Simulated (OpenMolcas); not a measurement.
# TiNH2Cl3: single-point calculation (part 1 of 2)

- system: TiNH2Cl3
- method: MC-PDFT (ftPBE)/def2-SVP (OpenMolcas 26.06)

A bond length was changed on purpose from its optimised value.

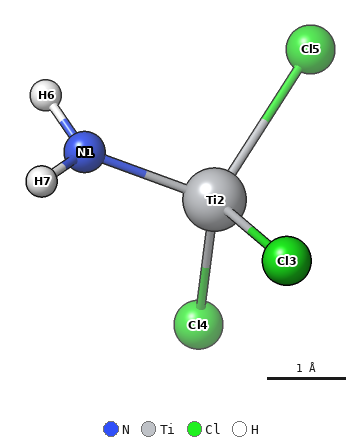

The input geometry (ball-and-stick view, seen at a tilt; atoms are numbered from 1 in the order of the input). Sticks mark near contacts.

## Results in brief

| quantity | value |
| --- | --- |
| outcome | converged |
| total energy | −2285.155857 hartree |
| basis functions | 109 |
| dipole moment | 3.97 debye |
| hardware | 1 thread of AMD EPYC (Zen 3), 192 GiB of memory available, shared host |
| wall time | 15 s |
| peak memory | 0.64 GiB |

## The input
```
* Cl3H2NTi MC-PDFT
&GATEWAY
BASLIB=$CurrDir
COORD
7
bohr
N     -1.50961716     0.44367179     1.87540956
Ti     0.55471966    -0.97910301    -0.52870002
Cl     3.40159206    -3.18781490     1.47214200
Cl    -1.68914115    -3.47618711    -2.95454144
Cl     2.32870950     2.56757089    -3.12655187
H     -2.49945571     2.05957660     1.62237523
H     -1.85978341    -0.33243873     3.58712348
BASIS=def2-SVP
GROUP=NoSym
&SEWARD
&RASSCF
FILEORB=$CurrDir/step2.RasOrb
SPIN=1
NACTEL=6 0 0
INACTIVE=38
RAS2=6
ORBLISTING=NoCore
ORBAPPEAR=Compact
&MCPDFT
KSDFT=FT:PBE
```

Run as:
```bash
export MOLCAS_MEM=1860
pymolcas step8.input > step8.log
```

## The program's output
```
--- Start Module: gateway ---

                                              &GATEWAY

                       available to each process: 1.9 GB of memory, 1 thread

 Basis Set     1 Label: N.DEF2-SVP
 Basis set is read from library:.
 basistype.tbl is not found

 Basis Set     2 Label: TI.DEF2-SVP
 Basis set is read from library:.
 basistype.tbl is not found

 Basis Set     3 Label: CL.DEF2-SVP
 Basis set is read from library:.
 basistype.tbl is not found

 Basis Set     4 Label: H.DEF2-SVP
 Basis set is read from library:.
 basistype.tbl is not found

++    Symmetry information:
      ---------------------

                    Character Table for C1

                             E
                    a        1  x, y, xy, Rz, z, xz, Ry, yz, Rx, I
--

++    Basis set information:
      ----------------------

      Basis set label: N.DEF2-SVP.........

      Electronic valence basis set:
      ------------------
      Associated Effective Charge   7.000000 au
      Associated Actual Charge      7.000000 au
      Nuclear Model: Point charge

      Shell  nPrim  nBasis  Cartesian Spherical Contaminant
         s       7       3        X
         p       4       2        X
         d       1       1                 X

      Basis set label: TI.DEF2-SVP.........

      Electronic valence basis set:
      ------------------
      Associated Effective Charge  22.000000 au
      Associated Actual Charge     22.000000 au
      Nuclear Model: Point charge

      Shell  nPrim  nBasis  Cartesian Spherical Contaminant
         s      14       5        X
         p       9       3        X
         d       5       2                 X
         f       1       1                 X

      Basis set label: CL.DEF2-SVP.........

      Electronic valence basis set:
      ------------------
      Associated Effective Charge  17.000000 au
      Associated Actual Charge     17.000000 au
      Nuclear Model: Point charge

      Shell  nPrim  nBasis  Cartesian Spherical Contaminant
         s      10       4        X
         p       7       3        X
         d       1       1                 X

      Basis set label: H.DEF2-SVP.........

      Electronic valence basis set:
      ------------------
      Associated Effective Charge   1.000000 au
      Associated Actual Charge      1.000000 au
      Nuclear Model: Point charge

      Shell  nPrim  nBasis  Cartesian Spherical Contaminant
         s       4       2        X
         p       1       1        X
--

++    Molecular structure info:
      -------------------------

                    ************************************************
                    **** Cartesian Coordinates / bohr, angstrom ****
                    ************************************************

     Center  Label                x              y              z                     x              y              z
        1      N1              -1.509617       0.443672       1.875410             -0.798855       0.234781       0.992424
        2      TI2              0.554720      -0.979103      -0.528700              0.293545      -0.518119      -0.279776
        3      CL3              3.401592      -3.187815       1.472142              1.800045      -1.686919       0.779024
        4      CL4             -1.689141      -3.476187      -2.954541             -0.893855      -1.839519      -1.563476
        5      CL5              2.328709       2.567571      -3.126552              1.232300       1.358700      -1.654500
        6      H6              -2.499456       2.059577       1.622375             -1.322655       1.089881       0.858524
        7      H7              -1.859783      -0.332439       3.587123             -0.984155      -0.175919       1.898224

                    ***************************************
                    *    InterNuclear Distances / bohr    *
                    ***************************************

               1 N1            2 TI2           3 CL3           4 CL4           5 CL5           6 H6
    1 N1       0.000000
    2 TI2      3.473545        0.000000
    3 CL3      6.121299        4.121463        0.000000
    4 CL4      6.223018        4.141865        6.752351        0.000000
    5 CL5      6.653068        4.740756        7.444698        7.259457        0.000000
    6 H6       1.911794        4.815463        7.898104        7.228379        6.791285        0.000000
    7 H7       1.911787        4.815392        6.348889        7.259866        8.427750        3.160879

               7 H7
    7 H7       0.000000

                    *******************************************
                    *    InterNuclear Distances / angstrom    *
                    *******************************************

               1 N1            2 TI2           3 CL3           4 CL4           5 CL5           6 H6
    1 N1       0.000000
    2 TI2      1.838121        0.000000
    3 CL3      3.239252        2.180984        0.000000
    4 CL4      3.293079        2.191781        3.573190        0.000000
    5 CL5      3.520652        2.508700        3.939565        3.841539        0.000000
    6 H6       1.011678        2.548233        4.179497        3.825093        3.593793        0.000000
    7 H7       1.011674        2.548196        3.359687        3.841756        4.459773        1.672665

               7 H7
    7 H7       0.000000

                    **************************************
                    *    Valence Bond Angles / degree    *
                    **************************************
                          Atom centers                 Phi
                      6 H6       1 N1       7 H7       111.52
--

            Nuclear Potential Energy            512.96693183 au

--- Stop Module: gateway /rc=_RC_ALL_IS_WELL_ ---

--- Start Module: seward ---

                                              &SEWARD

                       available to each process: 1.9 GB of memory, 1 thread

               SEWARD will generate:
                  Multipole Moment integrals up to order  2
                  Kinetic Energy integrals
                  Nuclear Attraction integrals (point charge)
                  One-Electron Hamiltonian integrals
                  Velocity integrals
                  Orbital angular momentum around (  0.8431  -1.0792  -0.9179 )
                  Velocity quadrupole around (  0.8431  -1.0792  -0.9179 )
                  Two-Electron Repulsion integrals

                   Integrals are discarded if absolute value <: 1.00E-14
                   Integral cutoff threshold is set to       <: 1.00E-16

            Nuclear Potential Energy            512.96693183 au

      Basis set specifications :
      Symmetry species         a
      Basis functions          109

--- Stop Module: seward /rc=_RC_ALL_IS_WELL_ ---
--- Module seward spent 5 seconds ---

--- Start Module: rasscf ---

                                              &RASSCF

                       available to each process: 1.9 GB of memory, 1 thread

      Header of the ONEINT file:
      --------------------------

      OrdInt status: non-squared

      Cartesian coordinates in angstrom:
      -----------------------------------------------------
      No.  Label        X            Y            Z
      -----------------------------------------------------
       1   N1        -0.79885500   0.23478100   0.99242400
       2   TI2        0.29354500  -0.51811900  -0.27977600
       3   CL3        1.80004500  -1.68691900   0.77902400
       4   CL4       -0.89385500  -1.83951900  -1.56347600
       5   CL5        1.23230000   1.35870000  -1.65450000
       6   H6        -1.32265500   1.08988100   0.85852400
       7   H7        -0.98415500  -0.17591900   1.89822400
      -----------------------------------------------------
      Nuclear repulsion energy =  512.96693183

++    Wave function specifications:
      -----------------------------

      Number of closed shell electrons          76
      Number of electrons in active shells       6
      Max number of holes in RAS1 space          0
      Max nr of electrons in RAS3 space          0
      Number of inactive orbitals               38
      Number of active orbitals                  6
      Number of secondary orbitals              65
      Spin quantum number                      0.0
      State symmetry                             1
--

++    Orbital specifications:
      -----------------------

      Symmetry species                           1
                                                 a
      Frozen orbitals                            0
      Inactive orbitals                         38
      Active orbitals                            6
      RAS1 orbitals                              0
      RAS2 orbitals                              6
      RAS3 orbitals                              0
      Secondary orbitals                        65
      Deleted orbitals                           0
      Number of basis functions                109
--

++    CI expansion specifications:
      ----------------------------

      Number of CSFs                           175
      Number of spin combinations              210
      Number of determinants                   400
      Number of root(s) required                 1
      Root chosen for geometry opt.              1
      CI root used                               1

      highest root included in the CI            1
      max. size of the explicit Hamiltonian    175
--

++    Optimization specifications:
      ----------------------------

      RASSCF algorithm: Conventional
      Maximum number of macro iterations       200
      Maximum number of SX iterations          100
      Threshold for RASSCF energy            1.000E-08
      Threshold for max MO rotation          1.000E-01
      Threshold for max BLB element          1.000E-04
      Level shift parameter                  5.000E-01
      Make Quasi-Newton update
--

      The MO-coefficients are taken from the file:
      step2.RasOrb
      Title: RASSCF average (pseudo-natural) orbitals

      Total molecular charge    0.00

      ************************************************************************************************************************
      *                                            Wave function control section                                             *
      ************************************************************************************************************************

                                         RASSCF iterations: Energy and convergence statistics
                                         ----------------------------------------------------

          iter iter root      energy       change     param      element    value   shift minimum  type update hh:mm:ss
 Nr of preliminary CI iterations:   1
      Total energies have been shifted. Add                -2000.00 au
        1   1    5    1  -282.17043527    0.00E+00  -1.38E-05   40  50 1 -3.47E-06   0.05   0.00    SX    NO    0:00:01
        2   1    5    1  -282.17043527   -3.42E-10  -7.45E-06   39  56 1  3.27E-06   0.05   0.00    SX    NO    0:00:00
        3   1    4    1  -282.17043528   -1.10E-10  -4.58E-06   40  50 1 -1.76E-06   0.05   0.00    SX    NO    0:00:00
        4   1    4    1  -282.17043528   -5.23E-11   2.93E-06   39  56 1  1.94E-06   0.05   0.00    SX    NO    0:00:00
      Convergence after  4 iterations
        5   1    4    1  -282.17043528   -2.09E-11   2.93E-06   40  50 1 -9.85E-07   0.05   0.00    SX    NO    0:00:00

      ************************************************************************************************************************
                                                      Wave function printout:
                       occupation of active orbitals, and spin coupling of open shells (u,d: Spin up or down)
      ************************************************************************************************************************

      Note: transformation to natural orbitals
      has been made, which may change the order of the CSFs.

      printout of CI-coefficients larger than  0.05 for root  1
      energy=   -2282.170435
      conf/sym  111111     Coeff  Weight
             1  222000  -0.98754 0.97524
            41  022200   0.06851 0.00469
            50  u2udd0   0.06269 0.00393
            54  uu2d0d  -0.06310 0.00398

      Natural orbitals and occupation numbers for root  1
      sym 1:   1.974275   1.987722   1.987855   0.020978   0.014487   0.014683

      ************************************************************************************************************************
      *                                                    Final results                                                     *
      ************************************************************************************************************************

++    Final optimization conditions:
      ------------------------------

      Average CI energy                           -2282.17043528
      RASSCF energy for state  1                  -2282.17043528
      Super-CI energy                                -0.00000000
      RASSCF energy change                           -0.00000000
      Max change in MO coefficients               3.178E-06
      Max non-diagonal density matrix element     2.928E-06
      Maximum BLB matrix element                 -9.854E-07
      (orbital pair  40,  50 in symmetry   1)
      Norm of electronic gradient            4.563E-06
--

      Final state energy(ies):
      ------------------------

::    RASSCF root number  1 Total energy:  -2282.17043528

++    Molecular orbitals:
      -------------------

      Pseudonatural active orbitals and approximate occupation numbers

      MOLECULAR ORBITALS FOR SYMMETRY SPECIES 1: a

      INDEX  ENERGY  OCCUPATION COEFFICIENTS ...
          1 -183.6116    2.0000
                15 TI2    1s     ( 0.9957)
          2 -104.8090    2.0000
                46 CL3    1s     ( 0.9940)
          3 -104.7998    2.0000
                64 CL4    1s     ( 0.9940)
          4 -104.7661    2.0000
                82 CL5    1s     ( 0.9941)
          5  -21.7770    2.0000
                15 TI2    1s     (-0.3268)  16 TI2    1s     ( 1.0432)
          6  -18.1523    2.0000
                20 TI2    2px    ( 0.2034)  23 TI2    2py    (-0.7455)  26 TI2    2pz    ( 0.6261)
          7  -18.1509    2.0000
                20 TI2    2px    ( 0.9006)  26 TI2    2pz    (-0.4101)
          8  -18.1505    2.0000
                20 TI2    2px    ( 0.3696)  23 TI2    2py    ( 0.6508)  26 TI2    2pz    ( 0.6549)
          9  -15.6063    2.0000
                 1 N1     1s     ( 0.9904)
         10  -10.5736    2.0000
                46 CL3    1s     (-0.3128)  47 CL3    1s     ( 1.0285)
         11  -10.5640    2.0000
                64 CL4    1s     (-0.3128)  65 CL4    1s     ( 1.0285)
         12  -10.5252    2.0000
                82 CL5    1s     (-0.3132)  83 CL5    1s     ( 1.0309)
         13   -8.0475    2.0000
                50 CL3    2px    ( 0.6843)  53 CL3    2py    (-0.5200)  56 CL3    2pz    ( 0.4784)
         14   -8.0456    2.0000
                50 CL3    2px    ( 0.6989)  53 CL3    2py    ( 0.3988)  56 CL3    2pz    (-0.5663)
         15   -8.0455    2.0000
                50 CL3    2px    ( 0.1054)  53 CL3    2py    ( 0.7339)  56 CL3    2pz    ( 0.6469)
         16   -8.0380    2.0000
                68 CL4    2px    ( 0.5293)  71 CL4    2py    ( 0.5902)  74 CL4    2pz    ( 0.5822)
         17   -8.0361    2.0000
                68 CL4    2px    ( 0.1307)  71 CL4    2py    (-0.7418)  74 CL4    2pz    ( 0.6332)
         18   -8.0360    2.0000
                68 CL4    2px    ( 0.8191)  71 CL4    2py    (-0.2634)  74 CL4    2pz    (-0.4776)
         19   -7.9991    2.0000
                86 CL5    2px    ( 0.3601)  89 CL5    2py    ( 0.7443)  92 CL5    2pz    (-0.5380)
         20   -7.9977    2.0000
                86 CL5    2px    ( 0.9106)  89 CL5    2py    (-0.3670)  92 CL5    2pz    ( 0.1018)
         21   -7.9975    2.0000
                86 CL5    2px    ( 0.1233)  89 CL5    2py    ( 0.5339)  92 CL5    2pz    ( 0.8212)
         22   -3.1200    2.0000
                15 TI2    1s     ( 0.1161)  16 TI2    1s     (-0.4480)  17 TI2    1s     ( 1.0881)
         23   -2.0369    2.0000
                20 TI2    2px    ( 0.2501)  21 TI2    2px    (-0.7114)  23 TI2    2py    (-0.2380)  24 TI2    2py    ( 0.6773)
                26 TI2    2pz    (-0.1412)  27 TI2    2pz    ( 0.4018)
         24   -2.0346    2.0000
                20 TI2    2px    (-0.1933)  21 TI2    2px    ( 0.5498)  26 TI2    2pz    (-0.3199)  27 TI2    2pz    ( 0.9102)
```
